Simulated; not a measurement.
**The gap of InSe/InSe/InSe (GaSe type multilayer): a ladder of methods and an error budget**

The study climbs from cheap functionals to G0W0 on InSe/InSe/InSe (GaSe type multilayer) and then asks what each convergence step is worth.

Program: an electronic-structure code. Level of theory: density functionals, hybrids, G0W0, plane waves, PAW. Results are calculated unless marked as measured.

## 1. The structure

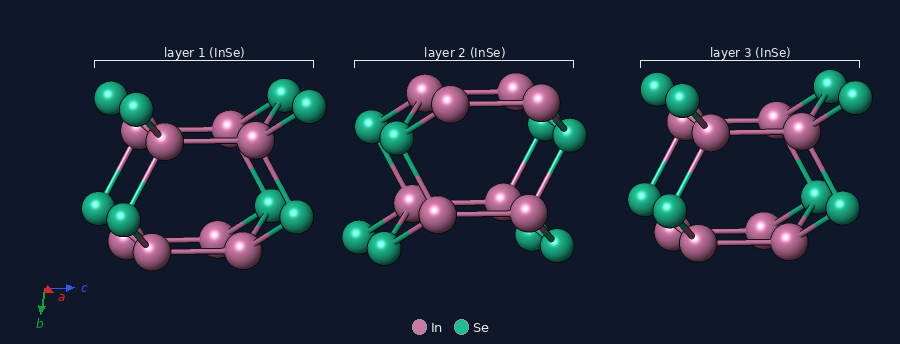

The cell as given, from the side, with the c axis across the page (indium pink, selenium teal). 2×2×1 cells are drawn.

The cell holds 12 atoms: 6 In and 6 Se. Its edges and angles: a = 4.090 Å, b = 4.090 Å, c = 71.800 Å, α = 90.0°, β = 90.0°, γ = 120.0°. Regions: layer 1 (InSe), 4 atoms (2 In and 2 Se); layer 2 (InSe), 4 atoms (2 In and 2 Se); layer 3 (InSe), 4 atoms (2 In and 2 Se). Vacuum lies along c.

The start is a generated structure, not a measured one. At the settings of the band run the largest force is still 0.06 eV/Å. The default PAW set here is soft_2. Its files were made with PBE. The Coulomb interaction is cut off across the vacuum.

## 2. Relaxing the structure

Gaps follow bond lengths, so the structure is brought to rest first.

This step: DFT, PBEsol-D3(BJ), plane waves, PAW.

input.yaml

```yaml
crystal:
  lattice:
    - [4.09, 0.0, 0.0]
    - [-2.045, 3.5420439015, 0.0]
    - [0.0, 0.0, 71.8]
  atoms:
    - { symbol: In, position: [0.3333333333, 0.6666666667, 0.4018105849] }
    - { symbol: In, position: [0.3333333333, 0.6666666667, 0.362534819] }
    - { symbol: Se, position: [0.6666666667, 0.3333333333, 0.4194986072] }
    - { symbol: Se, position: [0.6666666667, 0.3333333333, 0.3448467967] }
    - { symbol: In, position: [0.6666666667, 0.3333333333, 0.519637883] }
    - { symbol: In, position: [0.6666666667, 0.3333333333, 0.480362117] }
    - { symbol: Se, position: [0.3333333333, 0.6666666667, 0.5373259053] }
    - { symbol: Se, position: [0.3333333333, 0.6666666667, 0.4626740947] }
    - { symbol: In, position: [0.3333333333, 0.6666666667, 0.637465181] }
    - { symbol: In, position: [0.3333333333, 0.6666666667, 0.5981894151] }
    - { symbol: Se, position: [0.6666666667, 0.3333333333, 0.6551532033] }
    - { symbol: Se, position: [0.6666666667, 0.3333333333, 0.5805013928] }
  periodic: [true, true, false]
kpoints:
  mp_grid: { grid: [6, 6, 1] }
hamiltonian:
  xc: pbesol
  dispersion: d3bj
scf:
  occupations: { method: fermi_dirac, width: 0.02 }
relax:
  f_tol: 0.01
  max_steps: 100
  cell: {}
```

On the command line:

```console
$ dft run input.yaml --threads 3 --pin off --max-ram 92160MiB --backend cuda --events-out ev --progress --plain --runs-dir out --devices 1 --max-vram 13GiB
```

Numbers of over 12 decimals in the logs are rounded to 6 here.

Log:

```text
GPUs: using 1 of 1 available (devices: 1).
Engine: dft, x86_64-unknown-linux-gnu
Pseudopotentials: kind: paw
Pseudopotential: In, paw, valence charge 13, recommended cutoff 420 eV (normal), In.paw
Pseudopotential: Se, paw, valence charge 16, recommended cutoff 420 eV (normal), Se.paw
Functional definition: PBEsol
  exchange = pbesol_x
  correlation = pbesol_c
device memory: the entry about to start is reckoned to put 6.7 GiB on a device that reports 23.8 GiB free (of which the cap on the GPU budget leaves the run 13.0 GiB)
GPU FFT provider: cuFFT
GPU libraries: cuBLAS 13.8.2, cuFFT 12.4.0, cuSOLVER 12.3.4
Crystal: 12 atoms, lattice volume = 1040.164 Å³
Basis set: ecut = 420 eV, 20219 PW (Γ), exchange–correlation on 60×60×960 points (8 copies of the dense FFT grid, shifted against one another)
Bands: 105, of which v1, the nominal top of the filled ones, is band 87 counted from 1 (86 counted from 0)
Symmetry: 12 space group operations
Space group: P-6m2 (ITA 187), of the structure as read, at distance tolerance 1.0e-4 Å
k-points: 7 of 36 (time reversal used)
Non-local potential: In, projectors of the file, l = 0: 2, l = 1: 2, l = 2: 2, l = 3: 2
Non-local potential: Se, projectors of the file, l = 0: 2, l = 1: 2, l = 2: 3, l = 3: 1
PAW form: soft (Blöchl's): semilocal exchange-correlation on the pseudo side does not see the compensation charge
PAW frozen core: In, regenerated for the run's functional, and the local potential with it (the file was generated under x = pbe(κ = 0.804, μ = 0.219515), c = pbe(β = 0.066725))
PAW frozen core: Se, regenerated for the run's functional, and the local potential with it (the file was generated under x = pbe(κ = 0.804, μ = 0.219515), c = pbe(β = 0.066725))
PAW one-centre angular grid: In, 590 points (default); XC on 64 Gauss nodes
PAW one-centre angular grid: Se, 590 points (default); XC on 64 Gauss nodes
Initial density: superposition of atomic densities (neutral atoms: chi_scale 0, normalization atom), corrected by the library's trained network
Initial wavefunctions: pseudopotential atomic-orbital guess
GPU buffer pool allocated for 432000 grid points (all kernels)
GPU transforms: local potential and band sums: pruned to the plane-wave sphere, on 27×27×480
Functional: x = pbesol(κ = 0.804, μ = 0.123457), c = pbesol(β = 0.046)
SCF iter   1: F=—  HF=-65706.308063 eV  |F-HF|=—  |Δ(HF+E_count)|=         —  Δρ=2.52e-3  dr2=2.04e-1  ethr=1.77e-3  ⟨swp⟩=9.1  Hψ=3465  notcnv=0  defer=18
preconditioner: auto → Resta (q_TF=auto, 2.025 Å⁻¹)  ε∞=1.8  [insulator: Δε(μ)=0.641 eV  Ē_g=13.665 eV  σ=0.020 eV  W_gap=1.00  n_scr=184 (ndim 8)  ℏωp=12.3 eV  f_vac=0.646  D(μ)=0.00/eV (n_scr^D=0)  ε∞_Penn≈1.8  vacuum switching on, ρ_ref=1.4e-2 e/Å³]
[...]
E_nonlocal   = -1345.549041
  E_hartree    = 1005007.871573
  E_xc         = -1901.047320
  E_vxc        = -1188.063717  (∫ρ·V_xc dr)
  E_paw        = -35712.049608  (= ΣΔE_a)
  E_vpaw       = -511.008074  (= ΣTr[D̂ρ^β])
  E_aug_tail   = -0.003434  (compensation charges beyond the density's cutoff)
  E_ewald      = 980129.529593
  E_disp       = -3.276245  (pairwise vdW)
  E_core_change = 7.466118  (= ΣΔE_core)
  E_smearing   = -0.000000  (= −TS)
  E_closure    = 0.000000  (closes the sum)
  Σ components = -65706.608266   (vs F -65706.608266, Δ=0.00e0)
--- Forces (eV/Å), atoms counted from 1 ---
  atom   1  In     0.00000000    -0.00000000     0.00056873
  atom   2  In     0.00000000    -0.00000000    -0.00176388
  atom   3  Se     0.00000000     0.00000000     0.00030465
  atom   4  Se    -0.00000000     0.00000000     0.00150634
  atom   5  In     0.00000000     0.00000000     0.00031755
  atom   6  In    -0.00000000     0.00000000    -0.00031755
  atom   7  Se     0.00000000    -0.00000000     0.00182648
  atom   8  Se     0.00000000    -0.00000000    -0.00182648
  atom   9  In     0.00000000    -0.00000000     0.00176388
  atom  10  In     0.00000000    -0.00000000    -0.00056873
  atom  11  Se    -0.00000000     0.00000000    -0.00150634
  atom  12  Se     0.00000000     0.00000000    -0.00030465
  max |Σ_I F_I| component: 2.54e-17 eV/Å
--- 2D stress c σ (N/m, compression-positive) ---
       -0.010169       0.000000       0.000000
        0.000000      -0.010169      -0.000000
        0.000000      -0.000000      -0.000000
  P = ½ c Tr σ = -0.0102 N/m
--- Band table (eV; the first three rows and the last of 7) ---
  k-point 0: bands = [... 83 lower, -6.2523, -6.2523, -6.1823, -5.5573, -4.5592, -3.9990, -3.4715, -3.0182, ... 14 higher]
  k-point 1: bands = [... 83 lower, -6.5157, -6.2771, -5.9013, -5.5540, -3.4121, -3.2385, -3.0104, -2.5547, ... 14 higher]
  k-point 2: bands = [... 83 lower, -6.9918, -6.5123, -6.3918, -6.3045, -3.8163, -3.5801, -3.4696, -3.2954, ... 14 higher]
  k-point 6: bands = [... 83 lower, -7.3873, -7.0318, -6.8957, -6.8272, -3.8818, -3.6114, -3.3269, -2.8354, ... 14 higher]
  ° read free of the cell's end (the report's vacuum.weakly_bound_levels)
--- Relaxed structure (6 steps of the walk, 6 accepted, 1 SCFs on fresh bases) ---
  F+E_penalty+E_count = -65706.60826626 eV   max|allowed force component| = 1.826e-3 eV/Å   (the final SCF, on the basis selected at the relaxed cell)
  cell:  # Å, volume = 972.4461 Å³
    - [3.954624, -1.5029723897324777e-17, 0]
    - [-1.977312, 3.424805, 0]
    - [0, 0, 71.8]
  atoms:
    - { symbol: In, position: [0.333333, 0.666667, 0.405570] }
    - { symbol: In, position: [0.333333, 0.666667, 0.367242] }
    - { symbol: Se, position: [0.666667, 0.333333, 0.423584] }
    - { symbol: Se, position: [0.666667, 0.333333, 0.349173] }
    - { symbol: In, position: [0.666667, 0.333333, 0.519148] }
    - { symbol: In, position: [0.666667, 0.333333, 0.480852] }
    - { symbol: Se, position: [0.333333, 0.666667, 0.537146] }
    - { symbol: Se, position: [0.333333, 0.666667, 0.462854] }
    - { symbol: In, position: [0.333333, 0.666667, 0.632758] }
    - { symbol: In, position: [0.333333, 0.666667, 0.594430] }
    - { symbol: Se, position: [0.666667, 0.333333, 0.650827] }
    - { symbol: Se, position: [0.666667, 0.333333, 0.576416] }
[key lines of the parts left out:]
SCF converged after 8 iterations
Free energy (F): -65706.608266 eV
Fermi energy:    -5.037346 eV
```

The job ended after 39 s (1 × NVIDIA H100 80GB HBM3 (shared by 6 runs) with 3 threads of AMD EPYC 7R13 (Zen 3), shared host; peak memory 1.2 GiB; 71 s of CPU time).

Relaxation path:

```
step  energy less that of the first step (eV)  largest force component (eV/Å)  volume (Å³)
   1                                   0.0000                          0.3099      1040.16
   2                                  -0.2140                          0.3705       967.10
   3                                  -0.3132                          0.1872       959.08
   4                                  -0.3379                          0.0355       973.47
   5                                  -0.3383                          0.0077       971.99
   6                                  -0.3384                          0.0020       972.45
  7*                                  -0.3345                          0.0018       972.45
```

Relaxation steps marked * repeat the geometry before them on a plane-wave basis chosen anew for their cell, so energy and pressure can jump there.

The run keeps the 12 symmetry operations that it works with, so distortions that break them were not tested.

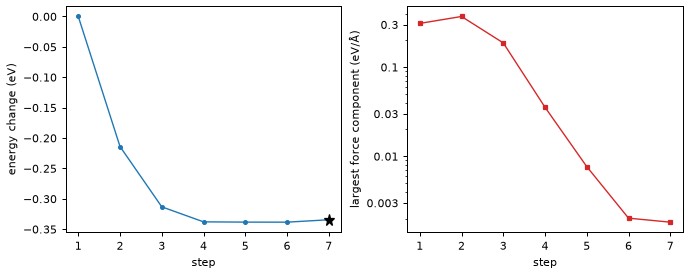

Energy and largest force along the relaxation. Stars mark steps on a basis chosen anew.

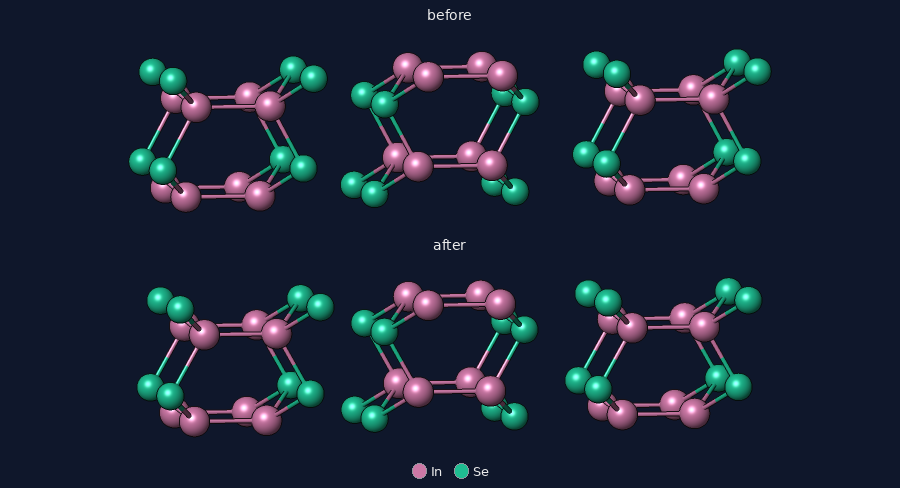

Before and after, at one scale.

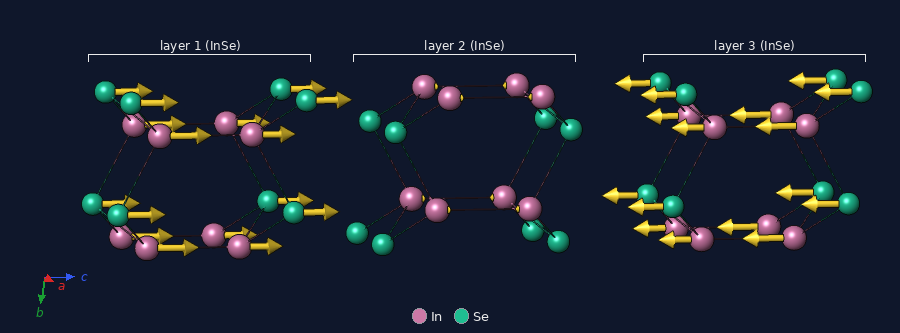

Displacements in the relaxation, exaggerated, measured against the changing cell; the longest in the cell stands for 0.34 Å. 2×2×1 cells are drawn.

```
cell as run  before  after  change
      a (Å)   4.090  3.955  -3.3 %
      b (Å)   4.090  3.955  -3.3 %
```

The atoms that moved most (Å, along periodic axes as changes of fractional coordinates times the final cell, across vacuum about the mean position):

```
atom     dx     dy      dz  length
 In2  0.000  0.000   0.338   0.338
 In9  0.000  0.000  -0.338   0.338
 Se4  0.000  0.000   0.311   0.311
Se11  0.000  0.000  -0.311   0.311
Se12  0.000  0.000  -0.293   0.293
 Se3  0.000  0.000   0.293   0.293
In10  0.000  0.000  -0.270   0.270
 In1  0.000  0.000   0.270   0.270
```

## 3. PBEsol bands

The cheap functional maps the bands first; the places of the edges decide which points the dearer methods must see.

This step: DFT, PBEsol, plane waves, PAW.

The cell differs from the one that the last finished run ended in (c 71.800 → 66.500 Å).

input.yaml

```yaml
crystal:
  lattice:
    - [3.9546242821, 0.0, 0.0]
    - [-1.9773121411, 3.4248050907, 0.0]
    - [0.0, 0.0, 66.5]
  atoms:
    - { symbol: In, position: [0.3333333333, 0.6666666667, 0.3980441747] }
    - { symbol: In, position: [0.3333333333, 0.6666666667, 0.3566614305] }
    - { symbol: Se, position: [0.6666666667, 0.3333333333, 0.4174935535] }
    - { symbol: Se, position: [0.6666666667, 0.3333333333, 0.3371525813] }
    - { symbol: In, position: [0.6666666667, 0.3333333333, 0.5206742294] }
    - { symbol: In, position: [0.6666666667, 0.3333333333, 0.4793257706] }
    - { symbol: Se, position: [0.3333333333, 0.6666666667, 0.540106907] }
    - { symbol: Se, position: [0.3333333333, 0.6666666667, 0.459893093] }
    - { symbol: In, position: [0.3333333333, 0.6666666667, 0.6433385695] }
    - { symbol: In, position: [0.3333333333, 0.6666666667, 0.6019558253] }
    - { symbol: Se, position: [0.6666666667, 0.3333333333, 0.6628474187] }
    - { symbol: Se, position: [0.6666666667, 0.3333333333, 0.5825064465] }
  periodic: [true, true, false]
kpoints:
  mp_grid: { grid: [6, 6, 1] }
  band_path:
    path:
      - [0, 0, 0]
      - [0.5, 0, 0]
      - [0.3333333333333, 0.3333333333333, 0]
      - [0, 0, 0]
    npoints: 10
hamiltonian:
  xc: pbesol
scf:
  occupations: { method: fermi_dirac, width: 0.02 }
  n_extra_bands: 8
output:
  eigenvalues: true
  forces: true
  stress: true
  write_density: true
  write_potential: true
  elf: true
  volumetric_format: npy
```

Log:

```text
[...]
GPUs: using 1 of 1 available (devices: 1).
[...]
GPU FFT provider: cuFFT
GPU libraries: cuBLAS 13.8.2, cuFFT 12.4.0, cuSOLVER 12.3.4
Crystal: 12 atoms, lattice volume = 900.664 Å³
Basis set: ecut = 420 eV, 17827 PW (Γ), exchange–correlation on 54×54×900 points (8 copies of the dense FFT grid, shifted against one another)
Bands: 95, of which v1, the nominal top of the filled ones, is band 87 counted from 1 (86 counted from 0)
Symmetry: 12 space group operations
[...]
k-points: 7 of 36 (time reversal used)
[...]
GPU buffer pool allocated for 328050 grid points (all kernels)
[...]
SCF iter   1: F=—  HF=-65703.376983 eV  |F-HF|=—  |Δ(HF+E_count)|=         —  Δρ=2.73e-3  dr2=2.30e-1  ethr=1.77e-3  ⟨swp⟩=9.9  Hψ=3354  notcnv=0
[...]
SCF iter  10: F=-65703.331999 eV  HF=-65703.331999 eV  |F-HF|=6.26e-10  |Δ(HF+E_count)|=   2.06e-8  Δρ=1.24e-6  dr2=1.53e-8  ethr=5.75e-11  ⟨swp⟩=22.9  Hψ=6965  notcnv=0
SCF 1 converged in 10 iterations: F = -65703.331999 eV  dr2 = 1.53e-8
[...]
NSCF: frozen V_eff on 31 k-points
SCF converged after 10 iterations
Free energy (F): -65703.331999 eV
[...]
Internal energy: -65703.331999 eV  (E = F + TS)
E sigma→0 (E₀):  -65703.331999 eV
Fermi energy:    -5.037387 eV
[...]
--- Forces (eV/Å), atoms counted from 1 ---
  atom   1  In     0.00000000    -0.00000000    -0.03063741
  atom   2  In     0.00000000     0.00000000    -0.05495658
  atom   3  Se     0.00000000    -0.00000000    -0.00760726
  atom   4  Se    -0.00000000    -0.00000000    -0.06416306
  atom   5  In     0.00000000    -0.00000000    -0.01210490
  atom   6  In     0.00000000    -0.00000000     0.01210490
  atom   7  Se     0.00000000     0.00000000     0.00039682
  atom   8  Se     0.00000000     0.00000000    -0.00039682
  atom   9  In     0.00000000     0.00000000     0.05495658
  atom  10  In     0.00000000    -0.00000000     0.03063741
  atom  11  Se    -0.00000000    -0.00000000     0.06416306
  atom  12  Se     0.00000000    -0.00000000     0.00760726
  max |Σ_I F_I| component: 9.25e-18 eV/Å
--- 2D stress c σ (N/m, compression-positive) ---
        3.892363       0.000000       0.000000
        0.000000       3.892363       0.000000
        0.000000       0.000000       0.000000
  P = ½ c Tr σ = 3.8924 N/m
--- Band table (eV; the first three rows and the last of 7) ---
  k-point 0: bands = [... 83 lower, -6.2523, -6.2523, -6.1824, -5.5573, -4.5592, -3.9990, -3.4715, -3.0182, ... 4 higher]
  k-point 1: bands = [... 83 lower, -6.5157, -6.2771, -5.9014, -5.5540, -3.4121, -3.2385, -3.0105, -2.5548, ... 4 higher]
  k-point 2: bands = [... 83 lower, -6.9918, -6.5124, -6.3918, -6.3046, -3.8163, -3.5802, -3.4697, -3.2954, ... 4 higher]
  k-point 6: bands = [... 83 lower, -7.3874, -7.0318, -6.8958, -6.8273, -3.8818, -3.6114, -3.3269, -2.8355, ... 4 higher]
```

Run time: 13 s. Hardware: 1 × NVIDIA H100 80GB HBM3 (shared by 6 runs) with 3 threads; peak memory 1.4 GiB; 21 s of CPU time.

Reading the cycles: dr2 is the Hartree energy of the density residual (eV), the measure of convergence; HF is the Harris–Foulkes estimate of the energy, which meets the free energy F at convergence.

This step gave:

```
filled bands                    : 87
gap                             : 0.9101 eV
valence top at                  : k = (0.100, 0.000, 0.000)
conduction bottom at            : Γ
least direct gap                : 0.9981 eV
cell height                     : 66.50 Å
thickness between outer atoms   : 21.66 Å
ionisation potential (top face) : 5.469 eV
electron affinity (top face)    : 4.559 eV
```

The gap is indirect, with the least direct gap 0.09 eV higher.

The electronic bands at the labelled points (eV, zero at the top of the highest nominally filled band):

```
point  band 84  band 85  band 86  band 87  band 88  band 89  band 90  band 91
    Γ    -0.78    -0.78    -0.71    -0.09     0.91     1.47     2.00     2.45
    M    -1.81    -1.74    -1.55    -1.26     1.41     1.44     1.73     1.83
    K    -1.92    -1.56    -1.43    -1.36     1.59     1.86     2.14     2.63
    Γ    -0.78    -0.78    -0.71    -0.09     0.91     1.47     2.00     2.45
```

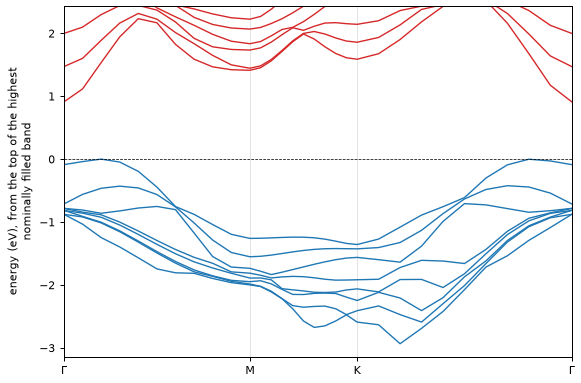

Electronic bands along the path; lines of filled and empty bands in two colours.

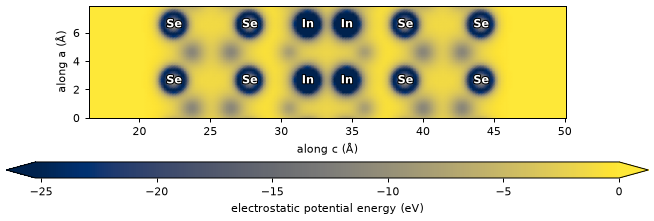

Electrostatic potential energy in the ca plane at fractional y = 0.333, with atoms of Se and In within 0.2 Å of it. With pseudopotentials it is smooth inside the atoms' cores, unlike the true potential. The far vacuum is left out of the map.

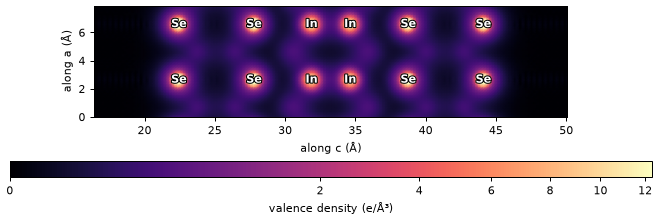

Valence density in the ca plane at fractional y = 0.333, with atoms of Se and In within 0.2 Å of it. It is the smooth field of the valence electrons, not physical close to the nuclei. The colour scale is stretched toward low values. The far vacuum is left out of the map.

## 4. PBEsol+SOC

The many-body steps leave out spin-orbit coupling, so its effect is taken from a two-component run, with twice the bands.

This step: DFT, PBEsol with spin-orbit coupling, plane waves, PAW.

input.yaml: that of step 3 with these lines changed.

```diff
@@ -23,7 +23,7 @@
     path:
-      - [0, 0, 0]
-      - [0.5, 0, 0]
-      - [0.3333333333333, 0.3333333333333, 0]
-      - [0, 0, 0]
-    npoints: 10
+      - [0.0, 0.0, 0.0]
+      - [0.5, 0.0, 0.0]
+      - [0.3333333333, 0.3333333333, 0.0]
+      - [0.1, 0.0, 0.0]
+    npoints: 1
 hamiltonian:
@@ -32,3 +32,6 @@
   occupations: { method: fermi_dirac, width: 0.02 }
-  n_extra_bands: 8
+  n_extra_bands: 16
+magnetization:
+  noncollinear: true
+  spin_orbit: true
 output:
@@ -37,5 +40 @@
   stress: true
-  write_density: true
-  write_potential: true
-  elf: true
-  volumetric_format: npy
```

Log:

```text
[...]
GPUs: using 1 of 1 available (devices: 1).
[...]
non-collinear run that drives no moment, with spin-orbit: no starting moment large enough to seed its density (crystal.atoms[].spin), no starting occupations that ask for one, no magnetisation constraint and no magnetic field, so the semilocal B_xc is pinned to zero
[...]
k-point 1: bands = [... 170 lower, -5.8751, -5.8751, -5.5337, -5.5337, -3.4026, -3.4026, -3.2312, -3.2312, ... 12 higher]
  k-point 2: bands = [... 170 lower, -6.3715, -6.3715, -6.2897, -6.2897, -3.8138, -3.8138, -3.5772, -3.5772, ... 12 higher]
  k-point 6: bands = [... 170 lower, -6.9409, -6.8747, -6.8504, -6.7803, -3.8769, -3.8741, -3.6161, -3.5934, ... 12 higher]
[key lines of the parts left out:]
SCF converged after 11 iterations
Magnetization: |M| = 0.0000 μB,  M = (+0.0000, +0.0000, +0.0000) μB
Free energy (F): -65715.550064 eV
Fermi energy:    -5.019745 eV
P = ½ c Tr σ = 3.8068 N/m
```

Elapsed: 15 s, on 1 × NVIDIA H100 80GB HBM3 (shared by 6 runs) with 3 threads; peak memory 1.7 GiB.

This step gave:

- gap: 0.8944 eV
- valence top at: k = (0.100, 0.000, 0.000)
- conduction bottom at: Γ
- least direct gap: 0.9651 eV
- ionisation potential (top face): 5.443 eV
- electron affinity (top face): 4.549 eV

The gap stands −0.02 eV against PBEsol.

(Continued in part 2 of 2.)

[Paths, hosts, dates, memory and timing lines, banners, echoed tables and standing remarks are left out of the program output.]

[Logs are printed without paths, hosts, clocks, repeated set-up lines and the standing remarks that a program may print on its own settings, such as how far it seeks lower states.]

[Runs of the session that timed out or met a known fault of the program may be left out.]

[Cells called generated may have been cut or substituted from an entry of the Crystallography Open Database or the Materials Project.]

[Hosts, paths, dates, database ids (printed as entryN), source tags and the programs' standing remarks are cut or masked in the printed files.]
